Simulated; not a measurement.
**C2H5BSi: a changed input and its effect**

System: C2H5BSi, SMILES [SiH2]=C1BC1.
Method of run A: RKS PBE-D4/def2-TZVPP.

The geometry comes from this level: PBE0-D4/def2-TZVP. Text and figures count atoms from 1; the logs count them from 0 in places.

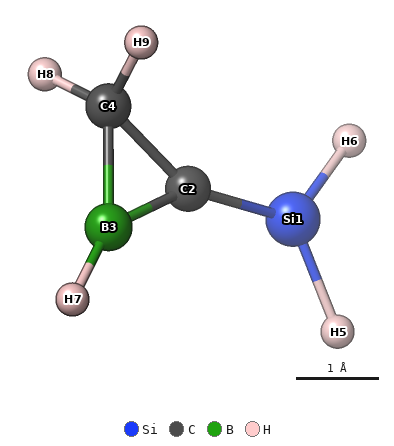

Figure 1. The structure (ball-and-stick view, seen at a tilt; atoms are numbered from 1 in the order of the input).

### Input, run A
```yaml
crystal:
  periodic: [false, false, false]
  atoms:
    - {symbol: Si, position_ang: [-0.681697, 1.347659, -0.946076]}
    - {symbol: C, position_ang: [0.016267, 0.062627, -0.100579]}
    - {symbol: B, position_ang: [1.079651, -0.958233, -0.028443]}
    - {symbol: C, position_ang: [0.030472, -0.868436, 1.091735]}
    - {symbol: H, position_ang: [-0.113278, 1.817476, -2.227154]}
    - {symbol: H, position_ang: [-1.880615, 2.109446, -0.521543]}
    - {symbol: H, position_ang: [2.038819, -1.463395, -0.503444]}
    - {symbol: H, position_ang: [-0.771541, -1.603861, 1.170940]}
    - {symbol: H, position_ang: [0.281931, -0.443304, 2.064553]}
basis:
  gaussian: {orbitals: def2-TZVPP}
hamiltonian: {xc: pbe, dispersion: d4}
```

Launched with:
```bash
dft run in.yaml --threads 2 --pin off --events-out ev --progress --plain --max-ram 4352MiB
```

Hardware: 2 threads of Arm Neoverse V1, 23 GiB of memory available, shared host.

### Output (run A)
```
Functional definition: PBE
  parameter kappa = 0.804
  parameter beta = 0.06672455060314922
  exchange = pbe_x(kappa = kappa, mu = beta*pi^2/3)
  correlation = pbe_c(beta = beta)
1112 factors; their error is unknown
mean field evaluation 1: about -10680.9841 eV, gradient 8.3e1 eV
mean field evaluation 2: about -10508.0144 eV, gradient 2.1e2 eV
mean field evaluation 4: about -10694.5406 eV, gradient 3.7e1 eV
mean field evaluation 8: about -10699.3553 eV, gradient 2.0e-1 eV
mean field evaluation 16: about -10699.3263 eV, gradient 9.7e-4 eV
mean field -10699.32629926 eV, -393.1929892339 hartree, gradient 3.0e-5 eV, S^2 0.000000; 0 other end points of the search recorded, 0 dependent functions left out
reference -10699.32634547 eV, -393.1929909323 hartree; 18, 18 occupied and 187, 187 virtual orbitals, 1112 factors
Total energy: -10699.50644116 eV, -393.1996093266 hartree
```

For run B the input was changed thus:
```diff
-    - {symbol: Si, position_ang: [-0.681697, 1.347659, -0.946076]}
-    - {symbol: C, position_ang: [0.016267, 0.062627, -0.100579]}
-    - {symbol: B, position_ang: [1.079651, -0.958233, -0.028443]}
-    - {symbol: C, position_ang: [0.030472, -0.868436, 1.091735]}
-    - {symbol: H, position_ang: [-0.113278, 1.817476, -2.227154]}
-    - {symbol: H, position_ang: [-1.880615, 2.109446, -0.521543]}
-    - {symbol: H, position_ang: [2.038819, -1.463395, -0.503444]}
-    - {symbol: H, position_ang: [-0.771541, -1.603861, 1.170940]}
-    - {symbol: H, position_ang: [0.281931, -0.443304, 2.064553]}
+    - {symbol: Si, position_ang: [-0.679163, 1.347229, -0.948750]}
+    - {symbol: C, position_ang: [0.019237, 0.062041, -0.103474]}
+    - {symbol: B, position_ang: [1.080123, -0.961021, -0.025575]}
+    - {symbol: C, position_ang: [0.028228, -0.866115, 1.091463]}
+    - {symbol: H, position_ang: [-0.112514, 1.819235, -2.229879]}
+    - {symbol: H, position_ang: [-1.878231, 2.107475, -0.521934]}
+    - {symbol: H, position_ang: [2.039623, -1.470033, -0.495820]}
+    - {symbol: H, position_ang: [-0.775503, -1.599799, 1.170109]}
+    - {symbol: H, position_ang: [0.278203, -0.439015, 2.063859]}
```

How does run B compare with run A?

The energy is the same within 0.01 kcal/mol.

### Output (run B)
```
Functional definition: PBE
  parameter kappa = 0.804
  parameter beta = 0.06672455060314922
  exchange = pbe_x(kappa = kappa, mu = beta*pi^2/3)
  correlation = pbe_c(beta = beta)
1112 factors; their error is unknown
mean field evaluation 1: about -10680.9849 eV, gradient 8.3e1 eV
mean field evaluation 2: about -10507.9100 eV, gradient 2.1e2 eV
mean field evaluation 4: about -10694.5330 eV, gradient 3.7e1 eV
mean field evaluation 8: about -10699.3555 eV, gradient 2.0e-1 eV
mean field evaluation 16: about -10699.3264 eV, gradient 9.9e-4 eV
mean field -10699.32643649 eV, -393.1929942772 hartree, gradient 3.1e-5 eV, S^2 0.000000; 0 other end points of the search recorded, 0 dependent functions left out
reference -10699.32648272 eV, -393.1929959759 hartree; 18, 18 occupied and 187, 187 virtual orbitals, 1112 factors
Total energy: -10699.50657227 eV, -393.1996141449 hartree
```

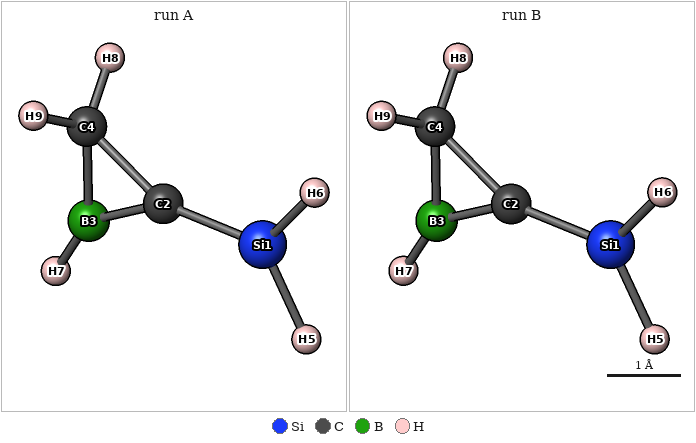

Figure 2. The two input geometries at one scale (ball-and-stick view, seen at a tilt). The largest move after the best rigid fit is that of H7, 0.006 Å. By element the largest moves are H 0.006 Å, C 0.004 Å, B 0.002 Å, Si 0.001 Å.

### The two runs side by side

| quantity | run A | run B |
| --- | --- | --- |
| outcome | converged | converged |
| total energy (hartree) | −393.199609 | −393.199614 |
| basis functions | 205 | 205 |
| wall time (shared host) | 2.9 s | 2.8 s |
